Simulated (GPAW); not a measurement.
# A Li chain with one Au atom in line: converging a transmission, part 3 of 3

How do the numerical settings move the conductance of a Li chain with one Au atom in line?

GPAW 26.7.0; GPAW LCAO, PAW setups; Landauer transmission from Green's functions with principal layers (ASE), zero bias.

So far, transmission at the Fermi level (one spin): step 2 (base settings) 0.218; step 12 (grid spacing 0.3 Å) 0.218; step 13 (grid spacing 0.26 Å) 0.219; step 14 (grid spacing 0.22 Å) 0.219; step 15 (grid spacing 0.16 Å) 0.219.

## 16. Varying the grid spacing

Input file run.py:

```python
import json
import numpy as np
from ase import Atoms
from ase.transport.calculators import TransportCalculator
from gpaw import GPAW, FermiDirac
from gpaw.lcao.tools import get_lcao_hamiltonian
from scipy.linalg import eigh

# The junction with lead layers at both ends, along the third cell vector
device = Atoms(
    ['Li', 'Li', 'Li', 'Li', 'Li', 'Au', 'Li', 'Li', 'Li', 'Li', 'Li'],
    positions=[
        [4.50000, 4.50000, 1.47500],
        [4.50000, 4.50000, 4.42500],
        [4.50000, 4.50000, 7.37500],
        [4.50000, 4.50000, 10.32500],
        [4.50000, 4.50000, 13.27500],
        [4.50000, 4.50000, 15.90960],
        [4.50000, 4.50000, 18.54420],
        [4.50000, 4.50000, 21.49420],
        [4.50000, 4.50000, 24.44420],
        [4.50000, 4.50000, 27.39420],
        [4.50000, 4.50000, 30.34420]],
    cell=[[9.0, 0.0, 0.0], [0.0, 9.0, 0.0], [0.0, 0.0, 31.8192]],
    pbc=True)

# One principal layer of the lead: the first 3 atoms of the device
lead = Atoms(
    ['Li', 'Li', 'Li'],
    positions=[
        [4.50000, 4.50000, 1.47500],
        [4.50000, 4.50000, 4.42500],
        [4.50000, 4.50000, 7.37500]],
    cell=[[9.0, 0.0, 0.0], [0.0, 9.0, 0.0], [0.0, 0.0, 8.85]],
    pbc=True)

settings = dict(mode='lcao', basis='szp(dzp)', xc='PBE', h=0.14,
                occupations=FermiDirac(0.1), maxiter=250,
                mixer=dict(beta=0.1, nmaxold=8, weight=100.0),
                convergence=dict(density=0.0001))
energies = np.arange(-2, 2 + 1e-9, 0.05)
eta = 0.0001
n1, n2 = 1, 1
# k and -k transmit alike, so half of the mesh across the current serves
mesh = [(i, j) for i in range(n1) for j in range(n2) if (i, j) <= (-i % n1, -j % n2)]
weights = np.array([1 if (i, j) == (-i % n1, -j % n2) else 2 for i, j in mesh]) / (n1 * n2)

# [... helper functions left out ...]
fermi_lead = ground_state(lead, (1, 1, 13), 'lead.txt')
fermi_device = ground_state(device, (1, 1, 3), 'device.txt')
# [... loop over the mesh left out, but for ...]
        # Shift the lead onto the potential of the device's first layer
        shift = ((H[:, 0, 0] - H0[:, 0, 0]) / S0[0, 0]).real.mean()
# [...]
kT = 8.617333e-5 * 300
bias = [0.1, 0.2, 0.5, 1.0, 1.5, 2.0]
# [... integrals and printing left out ...]
```

Run with:

```console
> OMP_NUM_THREADS=1 OPENBLAS_NUM_THREADS=1 python run.py
```

Output:

```text
basis functions: device 49, principal layer 12
Fermi level: lead -2.8433 eV, device -2.8263 eV; lead shifted by -0.0002 eV
largest coupling past the next layer 1.26e-08 eV, largest misfit of the first layer 0.028 eV
  E-E_F (eV)   T (one spin)  [channel counts left out]
    -2.000    8.8874e-22
    -1.950    9.3981e-22
    -1.900    9.6106e-22
[...]
1.950    4.1610e-01
     2.000    3.8959e-01
conductance at 300 K: 0.21862 G0 a cell; thermopower -3.178 uV/K
current from the zero-bias T(E) at 0.1 V: 1.6931 uA
current from the zero-bias T(E) at 0.2 V: 3.3816 uA
current from the zero-bias T(E) at 0.5 V: 8.3712 uA
current from the zero-bias T(E) at 1.0 V: 16.167 uA
current from the zero-bias T(E) at 1.5 V: 23.122 uA
current from the zero-bias T(E) at 2.0 V: 30.326 uA
```

It took 52 s on 1 thread of Arm Neoverse V2, shared host; peak memory 2.5 GiB.

The conductance, 0.219 G₀, lies 0.2 % above that of the base run.

## 17. Convergence in the grid spacing

The runs and the base run on one axis.

This step: convergence of the conductance (GPAW 26.7.0).

The conductance by grid spacing:

```
grid spacing (Å)  conductance (G₀)
          0.1400             0.219
          0.1600             0.218
          0.2000             0.218
          0.2200             0.218
          0.2600             0.218
          0.3000             0.217
```

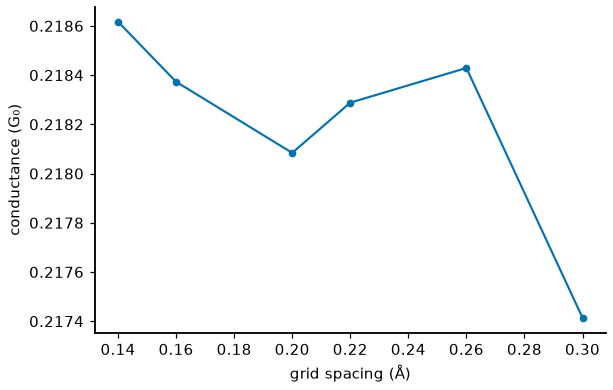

Conductance, plotted against grid spacing.

## 18. Varying the k-points along the lead: lead_nz = 2

The lead's own mesh along the current sets its density and potential; where the lead is aligned to the junction's end layer, a rigid shift drops out.

This step: GPAW LCAO, PAW setups; Landauer transmission from Green's functions with principal layers (ASE), zero bias (GPAW 26.7.0).

Edit run.py of step 16 so:

```diff
@@ -36,3 +36,3 @@
 
-settings = dict(mode='lcao', basis='szp(dzp)', xc='PBE', h=0.14,
+settings = dict(mode='lcao', basis='szp(dzp)', xc='PBE', h=0.2,
                 occupations=FermiDirac(0.1), maxiter=250,
@@ -48,3 +48,3 @@
 # [... helper functions left out ...]
-fermi_lead = ground_state(lead, (1, 1, 13), 'lead.txt')
+fermi_lead = ground_state(lead, (1, 1, 2), 'lead.txt')
 fermi_device = ground_state(device, (1, 1, 3), 'device.txt')
```

Output:

```text
basis functions: device 49, principal layer 12
Fermi level: lead -2.7721 eV, device -2.8264 eV; lead shifted by 0.0825 eV
largest coupling past the next layer 1.25e-08 eV, largest misfit of the first layer 0.027 eV
  E-E_F (eV)   T (one spin)  [channel counts left out]
    -2.000    8.5660e-22
    -1.950    9.0923e-22
    -1.900    9.3230e-22
    -1.850    9.3047e-22
    -1.800    9.0814e-22
    -1.750    8.6964e-22
    -1.700    8.1965e-22
    -1.650    7.6426e-22
    -1.600    7.1324e-22
    -1.550    6.8541e-22
    -1.500    7.2252e-22
    -1.450    9.3200e-22
    -1.400    1.6730e-21
    -1.350    4.9262e-21
    -1.300    3.2690e-20
    -1.250    7.8764e-19
[...]
1.650    4.8657e-01
     1.700    4.8222e-01
     1.750    4.7550e-01
     1.800    4.6607e-01
     1.850    4.5346e-01
     1.900    4.3710e-01
     1.950    4.1617e-01
     2.000    3.8964e-01
conductance at 300 K: 0.21809 G0 a cell; thermopower -3.199 uV/K
current from the zero-bias T(E) at 0.1 V: 1.6891 uA
current from the zero-bias T(E) at 0.2 V: 3.3738 uA
current from the zero-bias T(E) at 0.5 V: 8.3555 uA
current from the zero-bias T(E) at 1.0 V: 16.148 uA
current from the zero-bias T(E) at 1.5 V: 23.098 uA
current from the zero-bias T(E) at 2.0 V: 30.301 uA
```

Run time: 17 s. Hardware: 1 thread; peak memory 0.94 GiB.

This step gave:

| Property | Result |
| --- | --- |
| conductance | 0.2181 G₀ |
| thermopower | -3.199 μV/K |
| largest coupling past the next principal layer | 1.25e-8 eV |
| largest misfit of the first principal layer | 0.02746 eV |
| shift that aligns the lead | 0.08248 eV |
| transmission at the Fermi level (one spin) | 0.2184 |

One spin. The transmission, zone mean by energy, zero at the Fermi level:

```
energy (eV)  transmission, zone mean
    -2.0000                        0
    -1.7500                        0
    -1.5000                        0
    -1.2500                        0
    -1.0000                        0
    -0.7500                  0.00225
    -0.5000                    0.103
    -0.2500                    0.181
     0.0000                    0.218
     0.2500                    0.241
     0.5000                    0.279
     0.7500                    0.337
     1.0000                    0.405
     1.2500                    0.460
     1.5000                    0.488
     1.5500                    0.489
     1.7500                    0.475
     2.0000                    0.390
```

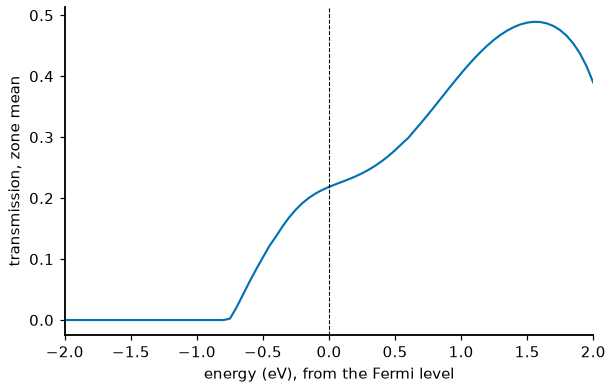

Transmission, zone mean, plotted against energy.

Not self-consistent under bias; the bias window is split evenly. Current through one cell, from the zero-bias transmission against bias:

```
bias (V)  current through one cell, from the zero-bias transmission (μA)
   0.100                                                            1.69
   0.200                                                            3.37
   0.500                                                            8.36
   1.000                                                            16.1
   1.500                                                            23.1
   2.000                                                            30.3
```

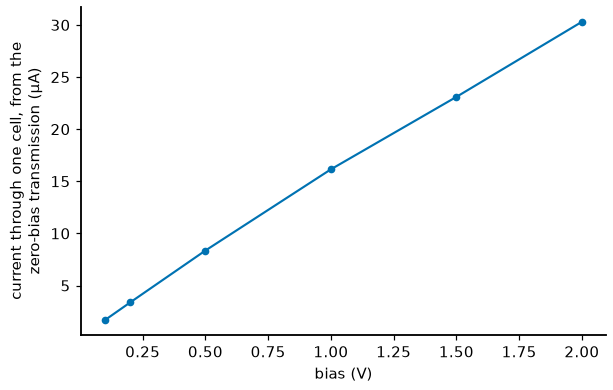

Current through one cell, from the zero-bias transmission, plotted against bias.

The conductance equals that of the base run to 0.2 %.

## 19. K-points along the lead: lead_nz = 4

Edit run.py of step 18 so:

```diff
@@ -48,3 +48,3 @@
 # [... helper functions left out ...]
-fermi_lead = ground_state(lead, (1, 1, 2), 'lead.txt')
+fermi_lead = ground_state(lead, (1, 1, 4), 'lead.txt')
 fermi_device = ground_state(device, (1, 1, 3), 'device.txt')
```

Output:

```text
basis functions: device 49, principal layer 12
Fermi level: lead -2.8490 eV, device -2.8264 eV; lead shifted by -0.0076 eV
largest coupling past the next layer 1.26e-08 eV, largest misfit of the first layer 0.028 eV
  E-E_F (eV)   T (one spin)  [channel counts left out]
    -2.000    8.5639e-22
    -1.950    9.0901e-22
    -1.900    9.3206e-22
    -1.850    9.3022e-22
    -1.800    9.0790e-22
    -1.750    8.6940e-22
    -1.700    8.1942e-22
    -1.650    7.6405e-22
    -1.600    7.1304e-22
    -1.550    6.8521e-22
    -1.500    7.2230e-22
    -1.450    9.3166e-22
    -1.400    1.6721e-21
    -1.350    4.9218e-21
    -1.300    3.2648e-20
    -1.250    7.8658e-19
[...]
1.650    4.8684e-01
     1.700    4.8252e-01
     1.750    4.7583e-01
     1.800    4.6641e-01
     1.850    4.5380e-01
     1.900    4.3740e-01
     1.950    4.1642e-01
     2.000    3.8980e-01
conductance at 300 K: 0.21808 G0 a cell; thermopower -3.196 uV/K
current from the zero-bias T(E) at 0.1 V: 1.689 uA
current from the zero-bias T(E) at 0.2 V: 3.3737 uA
current from the zero-bias T(E) at 0.5 V: 8.3551 uA
current from the zero-bias T(E) at 1.0 V: 16.148 uA
current from the zero-bias T(E) at 1.5 V: 23.1 uA
current from the zero-bias T(E) at 2.0 V: 30.302 uA
```

It took 18 s on 1 thread; peak memory 0.94 GiB.

Numbers from this step:

```yaml
thermopower: -3.196 μV/K
largest_coupling_past_the_next_principal_layer: 1.26e-8 eV
largest_misfit_of_the_first_principal_layer: 0.02805 eV
shift_that_aligns_the_lead: -0.007602 eV
```

One spin. The transmission, zone mean by energy, zero at the Fermi level:

```
energy (eV)  transmission, zone mean
     -2.000                        0
     -1.800                        0
     -1.600                        0
     -1.400                        0
     -1.200                        0
     -1.000                        0
     -0.800                  2.0e-11
     -0.600                   0.0635
     -0.400                    0.138
     -0.200                    0.192
      0.000                    0.218
      0.200                    0.236
      0.400                    0.261
      0.600                    0.299
      0.800                    0.351
      1.000                    0.404
      1.200                    0.451
      1.400                    0.481
      1.550                    0.489
      1.600                    0.489
      1.800                    0.466
      2.000                    0.390
```

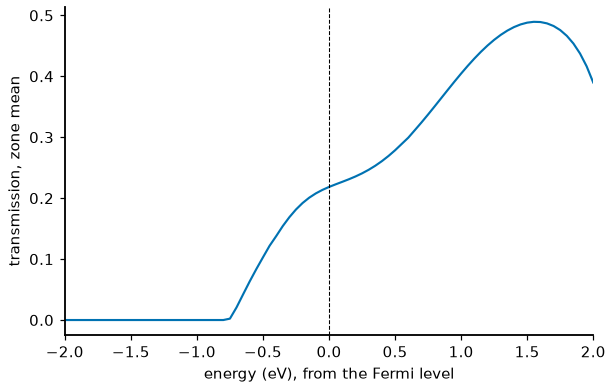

Transmission, zone mean, plotted against energy.

Not self-consistent under bias; the bias window is split evenly. Current through one cell, from the zero-bias transmission against bias:

```
bias (V)  current through one cell, from the zero-bias transmission (μA)
   0.100                                                            1.69
   0.200                                                            3.37
   0.500                                                            8.36
   1.000                                                            16.1
   1.500                                                            23.1
   2.000                                                            30.3
```

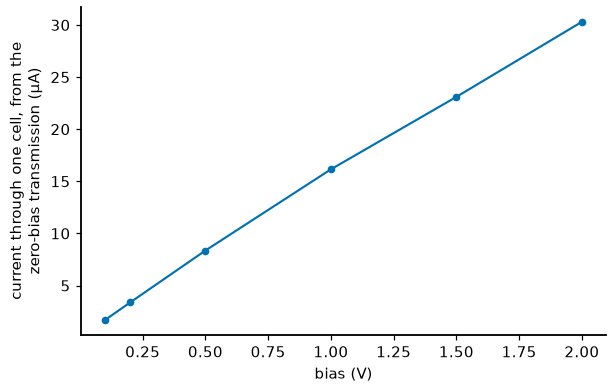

Current through one cell, from the zero-bias transmission against bias.

The conductance equals that of the base run to 0.2 %.

## 20. Varying the k-points along the lead: lead_nz = 8

Edit run.py of step 19 so:

```diff
@@ -48,3 +48,3 @@
 # [... helper functions left out ...]
-fermi_lead = ground_state(lead, (1, 1, 4), 'lead.txt')
+fermi_lead = ground_state(lead, (1, 1, 8), 'lead.txt')
 fermi_device = ground_state(device, (1, 1, 3), 'device.txt')
```

Output:

```text
basis functions: device 49, principal layer 12
Fermi level: lead -2.8439 eV, device -2.8264 eV; lead shifted by -0.0007 eV
largest coupling past the next layer 1.26e-08 eV, largest misfit of the first layer 0.028 eV
  E-E_F (eV)   T (one spin)  [channel counts left out]
    -2.000    8.5642e-22
    -1.950    9.0903e-22
    -1.900    9.3209e-22
[...]
1.950    4.1640e-01
     2.000    3.8978e-01
conductance at 300 K: 0.21808 G0 a cell; thermopower -3.196 uV/K
current from the zero-bias T(E) at 0.1 V: 1.689 uA
current from the zero-bias T(E) at 0.2 V: 3.3737 uA
current from the zero-bias T(E) at 0.5 V: 8.3552 uA
current from the zero-bias T(E) at 1.0 V: 16.148 uA
current from the zero-bias T(E) at 1.5 V: 23.099 uA
current from the zero-bias T(E) at 2.0 V: 30.301 uA
```

The job ended after 18 s (1 thread; peak memory 0.94 GiB).

One spin. Table of transmission, zone mean by energy, zero at the Fermi level:

```
energy (eV)  transmission, zone mean
     -2.000                        0
     -1.800                        0
     -1.600                        0
     -1.400                        0
     -1.200                        0
     -1.000                        0
     -0.800                  2.0e-11
     -0.600                   0.0635
     -0.400                    0.138
     -0.200                    0.192
      0.000                    0.218
      0.200                    0.236
      0.400                    0.261
      0.600                    0.299
      0.800                    0.351
      1.000                    0.405
      1.200                    0.451
      1.400                    0.481
      1.550                    0.489
      1.600                    0.489
      1.800                    0.466
      2.000                    0.390
```

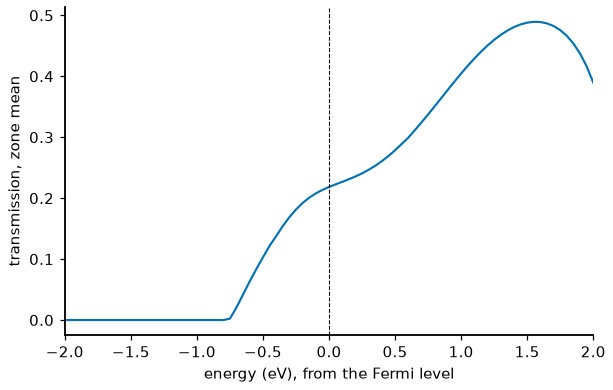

Transmission, zone mean, plotted against energy.

The conductance equals that of the base run to 0.2 %.

## 21. K-points along the lead: lead_nz = 30

Edit run.py of step 20 so:

```diff
@@ -48,3 +48,3 @@
 # [... helper functions left out ...]
-fermi_lead = ground_state(lead, (1, 1, 8), 'lead.txt')
+fermi_lead = ground_state(lead, (1, 1, 30), 'lead.txt')
 fermi_device = ground_state(device, (1, 1, 3), 'device.txt')
```

Output:

```text
basis functions: device 49, principal layer 12
Fermi level: lead -2.8434 eV, device -2.8264 eV; lead shifted by -0.0002 eV
largest coupling past the next layer 1.26e-08 eV, largest misfit of the first layer 0.028 eV
  E-E_F (eV)   T (one spin)  [channel counts left out]
    -2.000    8.5642e-22
    -1.950    9.0903e-22
    -1.900    9.3209e-22
[...]
1.950    4.1640e-01
     2.000    3.8978e-01
conductance at 300 K: 0.21808 G0 a cell; thermopower -3.196 uV/K
current from the zero-bias T(E) at 0.1 V: 1.689 uA
current from the zero-bias T(E) at 0.2 V: 3.3737 uA
current from the zero-bias T(E) at 0.5 V: 8.3552 uA
current from the zero-bias T(E) at 1.0 V: 16.148 uA
current from the zero-bias T(E) at 1.5 V: 23.099 uA
current from the zero-bias T(E) at 2.0 V: 30.301 uA
```

Run time: 18 s. Hardware: 1 thread; peak memory 0.94 GiB.

One spin. Transmission, zone mean against energy, zero at the Fermi level:

(Unchanged from step 20.)

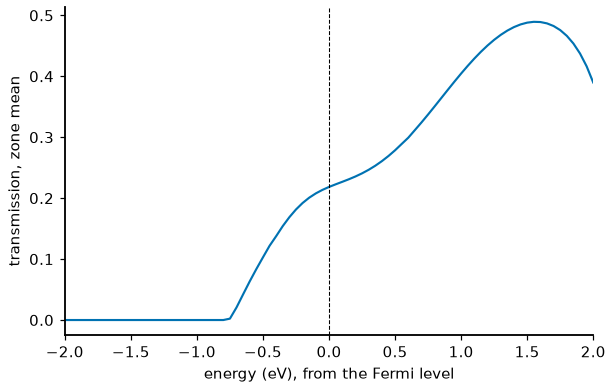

Transmission, zone mean, plotted against energy.

The conductance equals that of the base run to 0.2 %.

## 22. Convergence in the k-points along the lead

The runs and the base run on one axis.

This step: convergence of the conductance (GPAW 26.7.0).

The conductance stays at 0.218 G₀ for k-points along the lead from 2 to 30.

## 23. Summary of results

```json
{
 "conductance at the base settings": "0.218 G₀",
 "range over the k-points along the junction cell (1 to 6)": "0.218 to 0.222 G₀",
 "range over the density threshold (1.0e-6 to 0.1)": "0.215 to 0.218 G₀",
 "range over the grid spacing (0.14 to 0.3 Å)": "0.217 to 0.219 G₀",
 "range over the k-points along the lead (2 to 30)": "0.218 to 0.218 G₀"
}
```

At the base settings the conductance, averaged at 300 K, is 0.218 G₀. In the k-points along the junction cell, no value tried moves the conductance by 3 %. In the density threshold, no value tried moves the conductance by 3 %. In the grid spacing, no value tried moves the conductance by 3 %. In the k-points along the lead, no value tried moves the conductance by 3 %. T is read at the junction's Fermi level after the lead is aligned to it, so the test of the lead's mesh is blind to a shift of the lead's own level. Over the ranges tried, the k-points along the junction cell moves it most, counted as a ratio. The geometry was built from estimated bond lengths and not relaxed, so the numbers describe this model structure. The run had no spin polarisation, so a magnetic state, which chains and small molecules with open shells often have, wasn't tested. Spin-orbit coupling is left out, which matters for the heavy atoms here. An evenly spaced straight chain is an idealisation: free chains tend to dimerise, zigzag or, where a band edge lies near the Fermi level, turn magnetic. The currents use the zero-bias T(E) throughout, which holds only while the bias is small against the distance to the nearest feature.

[Logs are printed without paths, hosts, clocks, repeated set-up lines and the standing remarks that a program may print on its own settings, such as how far it seeks lower states.]

[Hosts, paths, dates, database ids (printed as entryN), source tags and the programs' standing remarks are cut or masked in the printed files.]
